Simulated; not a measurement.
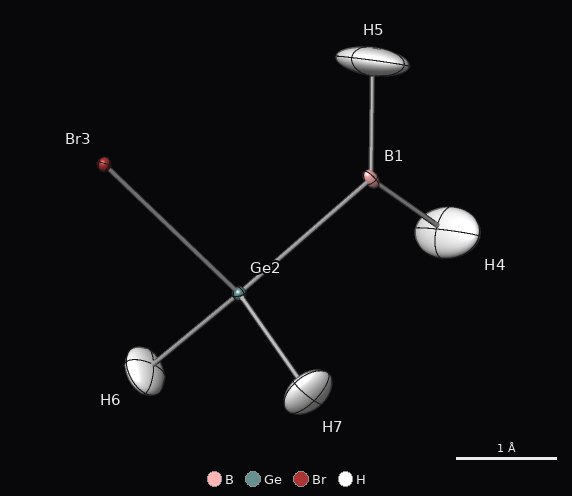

Displacement ellipsoids at the 50 % level, from the internal vibrations of the free molecule (harmonic, no overall translation or rotation; no half-axis is drawn under 0.075 Å). Vibrations computed with RKS PBE0-D4/def2-TZVP. Temperature: 0 K (zero-point motion alone).

Question: Which atom moves most?

Answer: H5, with U_eq = 0.0461 Å².

Question: Does H5 move more along its bond or across it?

Answer: Across it: the root-mean-square amplitude is 0.098 Å along the bond and up to 0.309 Å across, since bending and torsion are softer than stretching.

Give the displacement parameters, one line for each set of equivalent atoms.

| atom | U_eq (Å²) | rms amplitudes (Å) |
| --- | --- | --- |
| B1 | 0.0028 | 0.024, 0.046, 0.076 |
| Ge2 | 0.00028 | 0.008, 0.016, 0.022 |
| Br3 | 0.00019 | 0.004, 0.011, 0.020 |
| H4 | 0.0449 | 0.102, 0.173, 0.308 |
| H5 | 0.0461 | 0.094, 0.184, 0.309 |
| H6, H7 | 0.0221 | 0.089, 0.157, 0.184 |

Timing: the PBE0-D4/def2-TZVP vibrational analysis behind this (7 atoms in its input) needed 2.1 min on 2 threads of Arm Neoverse V1. Launch command: `dft run in.yaml --threads 2 --pin off --events-out ev --progress --plain --max-ram 4352MiB`. The host was shared with other jobs. The program was a development build.
